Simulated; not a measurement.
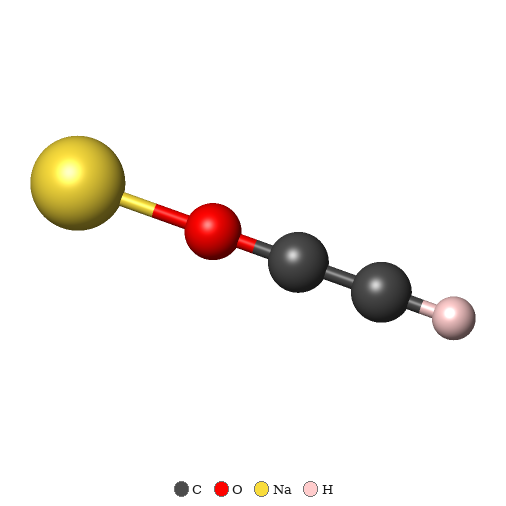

Ball-and-stick drawing of a structure.

> Give the formula.

C₂HNaO, 5 atoms: 2 carbon, 1 hydrogen, 1 sodium and 1 oxygen.

> Give the symmetry (Schoenflies symbol).

C∞v.

> Count the bonded pairs by element.

1 C–C, 1 Na–O, 1 C–O, 1 C–H. Sticks follow a distance rule.

> How many atoms are distinct by symmetry?

5: 1 C, 1 C, 1 O, 1 Na, 1 H.

The parts below concern this one geometry. Atoms keep their numbers from picture to picture. Computed geometry: PBE0-D4/def2-TZVP optimisation. No frequency run is at hand to confirm it as a minimum.

### Shape

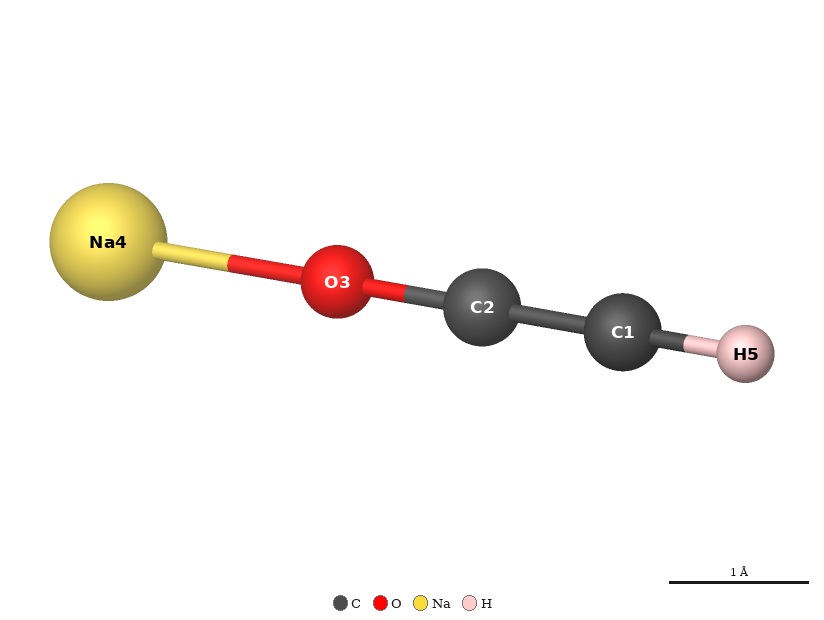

The atoms are numbered. No frequency run is at hand to confirm it as a minimum.

What are the angles C2–C1–H5, C1–C2–O3, C2–O3–Na4?

```csv
angle,degrees
C2–C1–H5,180.0
C1–C2–O3,180.0
C2–O3–Na4,179.9
```

### Electronic properties

No frequency run is at hand to confirm it as a minimum. Properties computed with RKS PBE0-D4/def2-TZVPP.

> Estimate the HOMO–LUMO gap.

2.72 eV.

> Estimate the HOMO energy (Kohn–Sham orbital).

−4.54 eV.

### Dipole moment

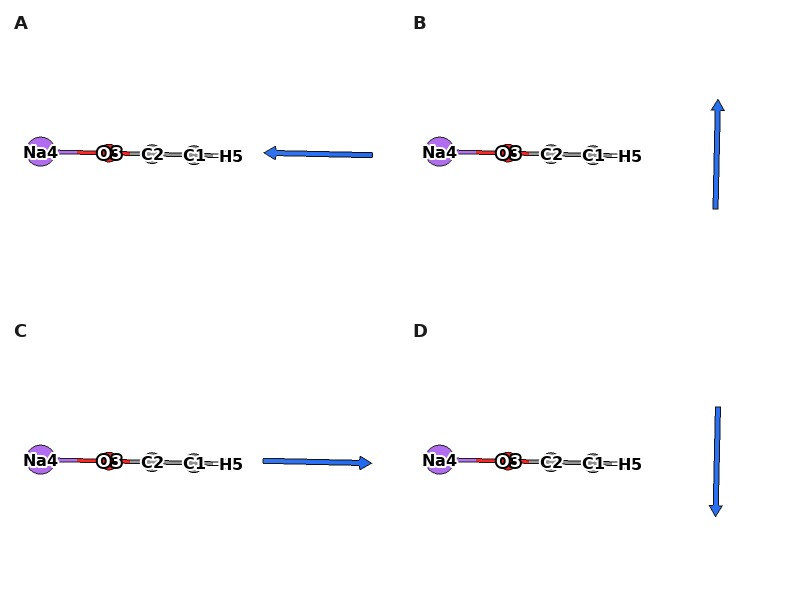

The same molecule four times, each with an arrow. No frequency run is at hand to confirm it as a minimum. Method: RKS PBE0-D4/def2-TZVP.

> Which arrow points along the dipole moment, from the negative to the positive end?

A. The dipole moment is 10.97 D; it points from the side of H5 to the side of Na4 (the outermost atoms at the two ends).

### Charges

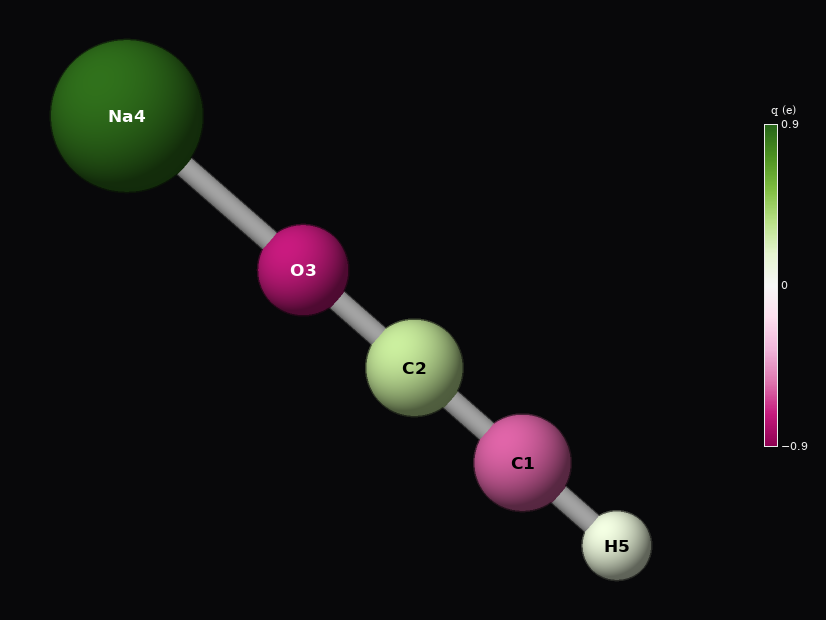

Atoms are coloured by their Mulliken charges. No frequency run is at hand to confirm it as a minimum. Properties computed with RKS PBE0-D4/def2-TZVP.

> Which atom carries the highest charge (most positive or least negative)?

Na4 (0.86 e).

> And the lowest?

O3 (−0.73 e).

List the Mulliken charges.

| atom | value (e) |
| --- | --- |
| C1 | −0.58 |
| C2 | 0.31 |
| O3 | −0.73 |
| Na4 | 0.86 |
| H5 | 0.13 |

Mulliken values depend strongly on the basis set and can even reverse the polarity of a bond.

Wall times with 5 atoms in the input: PBE0-D4/def2-TZVPP, 1.4 s; PBE0-D4/def2-TZVP, 11 s. They ran on 2 threads of Arm Neoverse V2. Launch command: `dft run in.yaml --threads 2 --pin off --events-out ev --progress --plain --max-ram 4352MiB`. This isn't a like-for-like benchmark. The hosts were shared with other jobs. The program was a development build.
